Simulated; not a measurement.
# WF2: a scan of the volume

Aim, for WF2: follow energy and moments against volume.

Method: DFT PBEsol, scalar-relativistic, plane waves, PAW.

### 1 The system as given

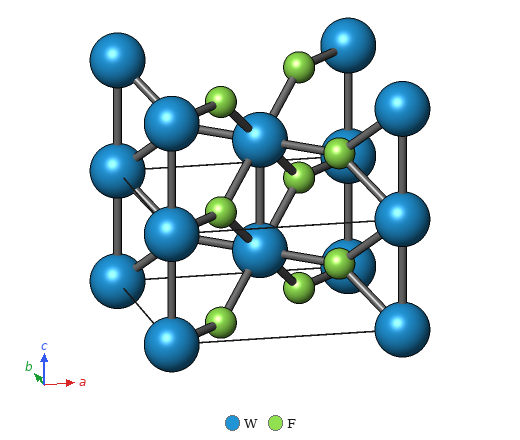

The starting structure, seen slightly off an axis (tungsten blue, fluorine green). 1×1×2 cells are drawn. Atoms on the faces are drawn again on the opposite ones.

Structure file:

```cif
data_structure
_symmetry_space_group_name_H-M 'P 1'
_symmetry_Int_Tables_number 1
_cell_length_a 5.4382
_cell_length_b 5.4382
_cell_length_c 2.6334
_cell_angle_alpha 90.000
_cell_angle_beta 90.000
_cell_angle_gamma 90.000
_cell_volume 77.88
loop_
_atom_site_label
_atom_site_type_symbol
_atom_site_fract_x
_atom_site_fract_y
_atom_site_fract_z
_atom_site_occupancy
W1 W 0.00000 0.00000 0.00000 1
W2 W 0.50000 0.50000 0.50000 1
F1 F 0.27838 0.27838 0.00000 1
F2 F 0.72162 0.72162 0.00000 1
F3 F 0.77838 0.22162 0.50000 1
F4 F 0.22162 0.77838 0.50000 1
```

It is the result of an earlier relaxation at this level (volume 12.98 Å³/atom; gap on the mesh: none (metal)).

This is a hypothetical structure, made by putting the elements on a prototype's sites.

### 2 V/V0 = 0.8, start: antiferromagnetic in the cell, signs +-

File input.yaml:

```yaml
crystal:
  lattice:
    - [5.0484193338, 0.0, 0.0]
    - [0.0, 5.0484193338, 0.0]
    - [0.0, 0.0, 2.4446087433]
  atoms:
    - { symbol: W, position: [0.0, 0.0, 0.0], spin: 1.0 }
    - { symbol: W, position: [0.5, 0.5, 0.5], spin: -1.0 }
    - { symbol: F, position: [0.2783836548, 0.2783836548, 0.0] }
    - { symbol: F, position: [0.7216163452, 0.7216163452, 0.0] }
    - { symbol: F, position: [0.7783836548, 0.2216163452, 0.5] }
    - { symbol: F, position: [0.2216163452, 0.7783836548, 0.5] }
basis:
  ecutwfc: 420
kpoints:
  mp_grid: { grid: [8, 8, 14] }
hamiltonian:
  xc: pbesol
scf:
  occupations: { method: gaussian, width: 0.1 }
  lower_state_search: "off"
output:
  forces: true
  stress: true
  eigenvalues: true
  populations: true
magnetization:
  spin_polarized: true
```

The run is started by

```bash
dft run input.yaml --threads 1 --pin off --max-ram 2560MiB --backend cpu --events-out ev --progress --plain --runs-dir out
```

Output, shortened:

```text
Warning: RAYON_NUM_THREADS=1 ignored (pool sized by the plan → 1); use --threads N
[...]
Pseudopotentials: kind: paw
Pseudopotential: W, paw, valence charge 14, recommended cutoff 420 eV (normal), W.paw
Pseudopotential: F, paw, valence charge 7, recommended cutoff 420 eV (normal), F.paw
Functional definition: PBEsol
[...]
Crystal: 6 atoms, lattice volume = 62.305 Å³
Basis set: ecut = 420 eV, 1221 PW (Γ), exchange–correlation on 72×72×36 points (8 copies of the dense FFT grid, shifted against one another)
Bands: 35, of which v1, the nominal top of the filled ones, is band 28 counted from 1 (27 counted from 0)
Symmetry: 8 space group operations
Space group: Cmmm (ITA 65), of the structure as read, at distance tolerance 4.0e-5 Å
Magnetic group: BNS 136.498 (UNI 1158), of the structure as read, at distance tolerance 4.0e-5 Å
k-points: 168 of 896
[...]
Starting moments: Σ|m| = 2 μB on 2 of 6 sites
Starting magnetic order: altermagnet, d-wave, planar spin-momentum locking; spin-degenerate planes through Γ normal to [0 1 0], [1 0 0] of the run's lattice
[...]
SCF iter   1: F=—  HF=-23713.482497 eV  |F-HF|=—  |Δ(HF+E_count)|=         —  Δρ=9.41e-2 (↑9.41e-2 ↓9.41e-2)  dr2=2.30e1  dr2_m=4.47e-1  M=-0.000 μB ∫|m|=0.771 μB  β_m=0.30  ethr=3.10e-3  ⟨swp⟩=6.0  Hψ=51486  notcnv=0  defer=8
[...]
spin=Collinear: Kerker preconditioning applied to the charge; magnetization (m = ρ↑ − ρ↓) channel mixes plain (no charge-response kernel on spin).
[...]
WARN: the starting moments were not kept: the SCF closed with an absolute magnetisation of 1.0e-5 μB, where they sum to 2 μB in size (2 sites). That is at most 0.1 of that sum. Measured as dr2_m measures the in/out step, that magnetisation stands 1.8e-11 eV from none, at or under the [...]
SCF converged after 18 iterations
Magnetization: -0.0000 μB (28.0000 up, 28.0000 down)
Absolute magnetization: 0.0000 μB (∫|ρ↑−ρ↓|, with the PAW one-centre terms)
Spin contamination: 0.0000 ħ² per cell (⟨S²⟩ above its minimum at these occupations)
Per-site moments (μB) at R_I (Å): [(-2.4709666692542253e-6, 0.819856990882648), (2.189339784523064e-6, 0.8198569908826482), (1.136927042943903e-8, 0.819856990882648), (1.1369270342477295e-8, 0.8198569908826483), (-4.3640494365443694e-8, 0.8198569908826482), (-4.3640494358656816e-8, [...]
Free energy (F): -23706.548737 eV
[...]
E sigma→0 (E₀):  -23706.540704 eV
Entropy (-TS):   -0.016065 eV (-2.678 meV/atom)
Fermi energy:    17.443365 eV
[...]
--- Forces (eV/Å), atoms counted from 1 ---
  atom   1  W     -0.00000000    -0.00000000     0.00000000
  atom   2  W      0.00000000     0.00000000     0.00000000
  atom   3  F     -0.58575875    -0.58575875     0.00000000
  atom   4  F      0.58575875     0.58575875     0.00000000
  atom   5  F     -0.58575463     0.58575463     0.00000000
  atom   6  F      0.58575463    -0.58575463     0.00000000
[...]
--- Stress (GPa, compression-positive) ---
       55.466268      -0.000021       0.000000
       -0.000021      55.466268       0.000000
        0.000000       0.000000      70.300950
  P = ⅓ Tr σ = 60.4112 GPa (604.112 kbar)
--- Band table (eV; the first three rows and the last of 336) ---
[...]
--- Löwdin populations: 6 sites ---
  site symbol       q [e]    m [muB]
     0      W     13.2845    -0.0000
     1      W     13.2845     0.0000
     2      F      7.3131     0.0000
     3      F      7.3131     0.0000
     4      F      7.3131    -0.0000
     5      F      7.3131    -0.0000
  spilling = 0.003188 (of n_electrons = 56.000000)
```

Wall time 3 min (1 thread of Arm Neoverse N1, shared host); peak memory 0.68 GiB.

This run gives -3951.0901 eV/atom at zero smearing, pressure 60.41 GPa, largest force 0.828 eV/Å and no gap on the mesh. The moments have vanished. The log warns that the starting moments were lost.

### 3 V/V0 = 0.86, start: antiferromagnetic in the cell, signs +-

Edit input.yaml of step 2 so:

```diff
@@ -2,5 +2,5 @@
   lattice:
-    - [5.0484193338, 0.0, 0.0]
-    - [0.0, 5.0484193338, 0.0]
-    - [0.0, 0.0, 2.4446087433]
+    - [5.1715997925, 0.0, 0.0]
+    - [0.0, 5.1715997925, 0.0]
+    - [0.0, 0.0, 2.5042567255]
   atoms:
```

The run is started by

```bash
dft run input.yaml --threads 1 --pin off --max-ram 2560MiB --backend cpu --events-out ev --progress --plain --runs-dir out
```

Output:

```text
Warning: RAYON_NUM_THREADS=1 ignored (pool sized by the plan → 1); use --threads N
Engine: dft, aarch64-unknown-linux-gnu
[... 4 set-up lines as earlier in the session ...]
  exchange = pbesol_x
  correlation = pbesol_c
Crystal: 6 atoms, lattice volume = 66.977 Å³
Basis set: ecut = 420 eV, 1305 PW (Γ), exchange–correlation on 72×72×36 points (8 copies of the dense FFT grid, shifted against one another)
Bands: 35, of which v1, the nominal top of the filled ones, is band 28 counted from 1 (27 counted from 0)
[... 1 set-up line as earlier in the session ...]
Space group: Cmmm (ITA 65), of the structure as read, at distance tolerance 4.1e-5 Å
Magnetic group: BNS 136.498 (UNI 1158), of the structure as read, at distance tolerance 4.1e-5 Å
k-points: 168 of 896
Non-local potential: W, projectors of the file, l = 0: 3, l = 1: 2, l = 2: 2, l = 3: 1
Non-local potential: F, projectors of the file, l = 0: 2, l = 1: 2, l = 2: 1
PAW form: soft (Blöchl's): semilocal exchange-correlation on the pseudo side does not see the compensation charge
PAW frozen core: W, regenerated for the run's functional, and the local potential with it (the file was generated under x = pbe(κ = 0.804, μ = 0.2195149727645171), c = pbe(β = 0.06672455060314922))
PAW frozen core: F, regenerated for the run's functional, and the local potential with it (the file was generated under x = pbe(κ = 0.804, μ = 0.2195149727645171), c = pbe(β = 0.06672455060314922))
PAW one-centre angular grid: W, 590 points (default); XC on 64 Gauss nodes
PAW one-centre angular grid: F, 110 points (default); XC on 64 Gauss nodes
Initial density: superposition of atomic densities (chi_scale 0.1, normalization cell, long waves kept (reshape's long-wave potential 0.01 eV rms))
Starting moments: Σ|m| = 2 μB on 2 of 6 sites
Starting magnetic order: altermagnet, d-wave, planar spin-momentum locking; spin-degenerate planes through Γ normal to [0 1 0], [1 0 0] of the run's lattice
Initial wavefunctions: pseudopotential atomic-orbital guess
Functional: x = pbesol(κ = 0.804, μ = 0.12345679012345678), c = pbesol(β = 0.046)
SCF iter   1: F=—  HF=-23714.673054 eV  |F-HF|=—  |Δ(HF+E_count)|=         —  Δρ=9.32e-2 (↑9.32e-2 ↓9.32e-2)  dr2=2.38e1  dr2_m=4.18e-1  M=0.000 μB ∫|m|=0.872 μB  β_m=0.30  ethr=3.10e-3  ⟨swp⟩=6.0  Hψ=51188  notcnv=0  defer=2
preconditioner: auto → Kerker (q_TF=auto, 2.648 Å⁻¹)  [metal: Δε(μ)=0.023 eV  Ē_g=12.501 eV  σ=0.100 eV  W_gap=0.13  n_scr=14 (ndim 8)  ℏωp=28.7 eV  f_vac=0.040  D(μ)=3.46/eV (n_scr^D=38)]
spin=Collinear: Kerker preconditioning applied to the charge; magnetization (m = ρ↑ − ρ↓) channel mixes plain (no charge-response kernel on spin).
SCF iter   2: F=—  HF=-23710.570761 eV  |F-HF|=—  |Δ(HF+E_count)|=    4.10e0  Δρ=4.89e-2 (↑4.89e-2 ↓4.89e-2)  dr2=8.03e0  dr2_m=2.05e-1  M=0.000 μB ∫|m|=0.916 μB  β_m=0.30  ethr=3.10e-3  ⟨swp⟩=2.9  Hψ=23977  notcnv=0  defer=462
SCF iter   3: F=—  HF=-23708.667741 eV  |F-HF|=—  |Δ(HF+E_count)|=    1.90e0  Δρ=2.80e-2 (↑2.80e-2 ↓2.80e-2)  dr2=2.14e0  dr2_m=1.18e-1  M=0.000 μB ∫|m|=0.835 μB  β_m=0.30  ethr=3.10e-3  ⟨swp⟩=3.2  Hψ=23284  notcnv=0  defer=500
SCF iter   4: F=—  HF=-23707.884946 eV  |F-HF|=—  |Δ(HF+E_count)|=   7.83e-1  Δρ=1.69e-2 (↑1.69e-2 ↓1.69e-2)  dr2=2.73e-1  dr2_m=8.76e-2  M=-0.000 μB ∫|m|=0.642 μB  β_m=0.30  ethr=3.10e-3  ⟨swp⟩=3.8  Hψ=25807  notcnv=0  defer=536
SCF iter   5: F=—  HF=-23707.877093 eV  |F-HF|=—  |Δ(HF+E_count)|=   7.85e-3  Δρ=1.12e-2 (↑1.12e-2 ↓1.12e-2)  dr2=1.17e-1  dr2_m=4.79e-2  M=0.000 μB ∫|m|=0.599 μB  β_m=0.30  ethr=4.87e-4  ⟨swp⟩=2.1  Hψ=16956  notcnv=0  defer=548
SCF iter   6: F=—  HF=-23707.883287 eV  |F-HF|=—  |Δ(HF+E_count)|=   6.19e-3  Δρ=7.58e-3 (↑7.58e-3 ↓7.58e-3)  dr2=2.13e-2  dr2_m=2.67e-2  M=-0.000 μB ∫|m|=0.558 μB  β_m=0.30  ethr=2.09e-4  ⟨swp⟩=2.0  Hψ=22424  notcnv=0  defer=548
SCF iter   7: F=—  HF=-23707.890887 eV  |F-HF|=—  |Δ(HF+E_count)|=   7.60e-3  Δρ=5.32e-3 (↑5.32e-3 ↓5.32e-3)  dr2=7.81e-3  dr2_m=1.52e-2  M=0.000 μB ∫|m|=0.531 μB  β_m=0.30  ethr=3.80e-5  ⟨swp⟩=2.0  Hψ=16500  notcnv=0  defer=548
SCF iter   8: F=—  HF=-23707.901305 eV  |F-HF|=—  |Δ(HF+E_count)|=   1.04e-2  Δρ=3.95e-3 (↑3.95e-3 ↓3.95e-3)  dr2=9.79e-4  dr2_m=9.18e-3  M=0.000 μB ∫|m|=0.503 μB  β_m=0.30  ethr=1.39e-5  ⟨swp⟩=2.0  Hψ=21219  notcnv=0  defer=548
Mixer restart at iter 8: flushing history
spin-set hold released at iteration 8 (site moments contracting): the magnetisation degrees of freedom join the quasi-Newton model from the next iteration; the mixer history was flushed
SCF iter   9: F=—  HF=-23707.903193 eV  |F-HF|=—  |Δ(HF+E_count)|=   1.89e-3  Δρ=3.06e-3 (↑3.06e-3 ↓3.06e-3)  dr2=3.51e-4  dr2_m=5.60e-3  M=0.000 μB ∫|m|=0.480 μB  β_m=0.65  ethr=1.75e-6  ⟨swp⟩=2.2  Hψ=16938  notcnv=0  defer=548
SCF iter  10: F=—  HF=-23707.907508 eV  |F-HF|=—  |Δ(HF+E_count)|=   4.31e-3  Δρ=9.87e-4 (↑9.87e-4 ↓9.86e-4)  dr2=1.08e-4  dr2_m=5.60e-4  M=0.000 μB ∫|m|=0.386 μB  β_m=0.82  ethr=6.26e-7  ⟨swp⟩=2.1  Hψ=20805  notcnv=0  defer=548
SCF iter  11: F=—  HF=-23707.908616 eV  |F-HF|=—  |Δ(HF+E_count)|=   1.11e-3  Δρ=7.36e-4 (↑7.33e-4 ↓7.36e-4)  dr2=6.13e-5  dr2_m=3.09e-4  M=-0.000 μB ∫|m|=0.333 μB  β_m=0.66  ethr=1.92e-7  ⟨swp⟩=2.1  Hψ=21537  notcnv=0  defer=548
SCF iter  12: F=—  HF=-23707.909960 eV  |F-HF|=—  |Δ(HF+E_count)|=   1.34e-3  Δρ=3.75e-4 (↑3.75e-4 ↓3.60e-4)  dr2=6.54e-6  dr2_m=8.06e-5  M=0.000 μB ∫|m|=0.222 μB  β_m=0.96  ethr=1.10e-7  ⟨swp⟩=3.1  Hψ=26086  notcnv=0  defer=548
SCF iter  13: F=—  HF=-23707.910519 eV  |F-HF|=—  |Δ(HF+E_count)|=   5.59e-4  Δρ=2.12e-4 (↑1.65e-4 ↓2.12e-4)  dr2=2.13e-5  dr2_m=1.75e-5  M=-0.000 μB ∫|m|=0.120 μB  β_m=0.98  ethr=1.17e-8  ⟨swp⟩=3.7  Hψ=31265  notcnv=0  defer=542
SCF iter  14: F=—  HF=-23707.910618 eV  |F-HF|=—  |Δ(HF+E_count)|=   9.89e-5  Δρ=1.88e-4 (↑1.88e-4 ↓7.96e-5)  dr2=3.11e-5  dr2_m=9.14e-6  M=0.000 μB ∫|m|=0.091 μB  β_m=0.62  ethr=1.17e-8  ⟨swp⟩=3.0  Hψ=22316  notcnv=0  defer=542
SCF iter  15: F=—  HF=-23707.910720 eV  |F-HF|=—  |Δ(HF+E_count)|=   1.02e-4  Δρ=7.76e-5 (↑5.77e-5 ↓7.76e-5)  dr2=1.16e-5  dr2_m=8.99e-7  M=-0.000 μB ∫|m|=0.030 μB  β_m=0.99  ethr=1.17e-8  ⟨swp⟩=3.0  Hψ=29123  notcnv=0  defer=542
SCF iter  16: F=—  HF=-23707.910738 eV  |F-HF|=—  |Δ(HF+E_count)|=   1.75e-5  Δρ=2.31e-5 (↑1.97e-5 ↓2.31e-5)  dr2=1.20e-6  dr2_m=1.62e-7  M=0.000 μB ∫|m|=0.013 μB  β_m=1.00  ethr=1.17e-8  ⟨swp⟩=2.2  Hψ=20979  notcnv=0  defer=540
SCF iter  17: F=—  HF=-23707.910741 eV  |F-HF|=—  |Δ(HF+E_count)|=   2.98e-6  Δρ=1.25e-5 (↑1.25e-5 ↓9.37e-6)  dr2=2.83e-7  dr2_m=1.80e-8  M=0.000 μB ∫|m|=0.004 μB  β_m=0.96  ethr=2.14e-9  ⟨swp⟩=2.8  Hψ=21173  notcnv=0  defer=540
iter 18 did not close the SCF: its close was put off for a magnetic moment that had not settled (scf_convergence_deferred on its scf_iter line)
SCF iter  18: F=-23707.910741 eV  HF=-23707.910741 eV  |F-HF|=1.90e-8  |Δ(HF+E_count)|=   3.63e-7  Δρ=4.18e-6 (↑4.18e-6 ↓4.18e-6)  dr2=2.72e-8  dr2_m=7.90e-10  M=0.000 μB ∫|m|=0.001 μB  β_m=0.87  ethr=1.79e-10  ⟨swp⟩=12.1  Hψ=62293  notcnv=0
iter 19 did not close the SCF: its close was put off for a magnetic moment that had not settled (scf_convergence_deferred on its scf_iter line)
SCF iter  19: F=-23707.910741 eV  HF=-23707.910741 eV  |F-HF|=9.68e-10  |Δ(HF+E_count)|=   3.43e-9  Δρ=1.89e-6 (↑1.63e-6 ↓1.89e-6)  dr2=4.72e-9  dr2_m=5.36e-10  M=0.000 μB ∫|m|=0.001 μB  β_m=0.85  ethr=4.86e-11  ⟨swp⟩=2.0  Hψ=37996  notcnv=0
iter 20 did not close the SCF: its close was put off for a magnetic moment that had not settled (scf_convergence_deferred on its scf_iter line)
SCF iter  20: F=-23707.910741 eV  HF=-23707.910741 eV  |F-HF|=1.09e-11  |Δ(HF+E_count)|=   4.74e-9  Δρ=7.00e-7 (↑3.88e-7 ↓7.00e-7)  dr2=3.70e-10  dr2_m=9.29e-11  M=0.000 μB ∫|m|=0.000 μB  β_m=0.93  ethr=8.44e-12  ⟨swp⟩=2.0  Hψ=37165  notcnv=0
SCF iter  21: F=-23707.910741 eV  HF=-23707.910741 eV  |F-HF|=7.28e-12  |Δ(HF+E_count)|=  1.71e-10  Δρ=4.51e-7 (↑4.51e-7 ↓2.54e-7)  dr2=1.23e-10  dr2_m=3.91e-11  M=0.000 μB ∫|m|=0.000 μB  ethr=1.00e-12  ⟨swp⟩=1.0  Hψ=31385  notcnv=0
WARN: the starting moments were not kept: the SCF closed with an absolute magnetisation of 4.7e-5 μB, where they sum to 2 μB in size (2 sites). That is at most 0.1 of that sum. Measured as dr2_m measures the in/out step, that magnetisation stands 5.4e-10 eV from none, at or under the dr2_threshold of 1.0e-7 eV: it is no larger than a step whose dr2_m would equal this threshold. The system may hold no moment; this SCF shows only that its start led to no more than that. To try another start: raise the starting moments (crystal.atoms[].spin, magnetization.per_species, magnetization.initial_magnetization, or on a non-collinear deck that types none of these the spinor_matrix: blocks that start its atoms; where the total moment is fixed, keep their sum and leave initial_magnetization as it is; typed ones take the place of any that the run laid by itself, positive ones on a crystal's lanthanoids without a Hubbard term where scf.initial_density.shell_occupations: [] is typed) or, if the notice of its spin-set hold's release reads "site moments contracting" or "site moments show no strong build", lengthen the hold (scf.mixing.spin_hold: { on: { confirm: 4 } }). Each may lead to a state that holds a moment. A second SCF, from the converged charge density, with the starting moments and any scf.initial_density.shell_occupations laid on it anew, would have followed, and was not run: the deck does not ask for one (magnetization.retry_lost_moments is false, the default). To let it run, set magnetization.retry_lost_moments: true and run the deck again, where that key's refused combinations let it; where memory then withholds it, that run's warning says so.
SCF 1 converged in 21 iterations: F = -23707.910741 eV  dr2 = 1.23e-10
SCF converged after 21 iterations
Magnetization: 0.0000 μB (28.0000 up, 28.0000 down)
Absolute magnetization: 0.0000 μB (∫|ρ↑−ρ↓|, with the PAW one-centre terms)
Spin contamination: 0.0000 ħ² per cell (⟨S²⟩ above its minimum at these occupations)
Per-site moments (μB) at R_I (Å): [(1.669402981687494e-5, 0.8398613434389381), (4.181347059805229e-6, 0.8398613434389381), (1.289354896245505e-6, 0.8398613434389381), (1.2893548961819052e-6, 0.8398613434389384), (1.4139876074312287e-6, 0.8398613434389381), (1.4139876074445214e-6, 0.8398613434389381)]
Free energy (F): -23707.910741 eV
Harris-Foulkes:  -23707.910741 eV  (|F-HF|=7.28e-12)
Internal energy: -23707.893994 eV  (E = F + TS)
E sigma→0 (E₀):  -23707.902367 eV
Entropy (-TS):   -0.016748 eV (-2.791 meV/atom)
Fermi energy:    15.820859 eV
--- Per-component energies (eV) ---
  E_band       = -378.306721
  E_kinetic    = 1753.483886
  E_local      = -4091.709982  (includes V_loc(G=0)·N_el)
  E_nonlocal   = 312.156930
  E_hartree    = 1528.537422
  E_xc         = -846.060483
  E_vxc        = -884.694598  (∫ρ·V_xc dr)
  E_paw        = -17652.643466  (= ΣΔE_a)
  E_vpaw       = -524.626210  (= ΣTr[D̂ρ^β])
  E_aug_tail   = 0.008201  (compensation charges beyond the density's cutoff)
  E_ewald      = -4712.279856
  E_core_change = 0.613355  (= ΣΔE_core)
  E_smearing   = -0.016748  (= −TS)
  E_closure    = 0.000000  (closes the sum)
  Σ components = -23707.910741   (vs F -23707.910741, Δ=0.00e0)
--- Forces (eV/Å), atoms counted from 1 ---
  atom   1  W     -0.00000000    -0.00000000     0.00000000
  atom   2  W      0.00000000     0.00000000     0.00000000
  atom   3  F     -0.35590203    -0.35590203     0.00000000
  atom   4  F      0.35590203     0.35590203     0.00000000
  atom   5  F     -0.35590339     0.35590339     0.00000000
  atom   6  F      0.35590339    -0.35590339     0.00000000
  max |Σ_I F_I| component: 1.11e-16 eV/Å
--- Stress (GPa, compression-positive) ---
       31.500279       0.000001       0.000000
        0.000001      31.500279       0.000000
        0.000000       0.000000      40.559437
  P = ⅓ Tr σ = 34.5200 GPa (345.200 kbar)
--- Band table (eV; the first three rows and the last of 336) ---
  k-point 0 ↑: bands = ["-59.2592", "-59.2562", "-24.1492", "-24.1492", "-23.6902", "-23.6902", "-22.7209", "-22.7075", "-13.3080", "-12.8830", "-12.1215", "-12.1215", "2.8206", "3.4088", "4.0479", "5.3580", "5.3580", "6.5492", "6.5492", "6.6652", "6.6652", "7.2130", "7.3058", "7.4742", "10.7371", "10.8093", "14.3517", "15.3893", "16.8180", "17.0180", "17.8541", "17.8541", "19.5831", "19.5831", "20.1168"]
  k-point 1 ↑: bands = ["-59.2502", "-59.2472", "-24.1267", "-24.1267", "-23.6788", "-23.6788", "-22.8396", "-22.8279", "-13.2528", "-12.8407", "-12.1317", "-12.1317", "2.9364", "3.4925", "4.1145", "5.2287", "5.2287", "6.5050", "6.5050", "6.6921", "6.6921", "6.9854", "7.2463", "7.3100", "11.0753", "11.1295", "14.3819", "15.6132", "16.7857", "17.1424", "17.2749", "17.2750", "19.4301", "19.4301", "20.1259"]
  k-point 2 ↑: bands = ["-59.2250", "-59.2222", "-24.0628", "-24.0628", "-23.6469", "-23.6469", "-23.1628", "-23.1547", "-13.1005", "-12.7250", "-12.1617", "-12.1617", "3.2436", "3.7103", "4.3103", "4.9116", "4.9116", "6.4120", "6.4634", "6.4634", "6.6353", "6.6353", "6.6600", "7.3150", "12.0403", "12.0738", "14.4694", "16.1832", "16.1832", "16.2041", "16.6894", "17.4643", "19.0822", "19.0822", "20.1548"]
  k-point 167 ↓: bands = ["-59.0746", "-59.0746", "-24.8342", "-24.8342", "-23.6519", "-23.6519", "-23.4717", "-23.4717", "-12.3986", "-12.3986", "-12.1514", "-12.1514", "3.7835", "3.7835", "4.2535", "4.2535", "4.3462", "4.3462", "4.8565", "4.8565", "6.7042", "6.7042", "6.8310", "6.8310", "13.0926", "13.0926", "15.3878", "15.3878", "17.7165", "17.7165", "18.7535", "18.7535", "19.8909", "19.8909", "22.7444"]
--- Löwdin populations: 6 sites ---
  site symbol       q [e]    m [muB]
     0      W     13.2389     0.0000
     1      W     13.2389     0.0000
     2      F      7.3377     0.0000
     3      F      7.3377     0.0000
     4      F      7.3377     0.0000
     5      F      7.3377     0.0000
  spilling = 0.003059 (of n_electrons = 56.000000)
```

It took 3.8 min on 1 thread of Arm Neoverse N1, shared host; peak memory 0.71 GiB.

Read-out: -3951.3171 eV/atom at zero smearing, pressure 34.52 GPa, largest force 0.503 eV/Å and no gap on the mesh. The moments have vanished. The log warns that the starting moments were lost.

(Part 1 of 2 ends here.)
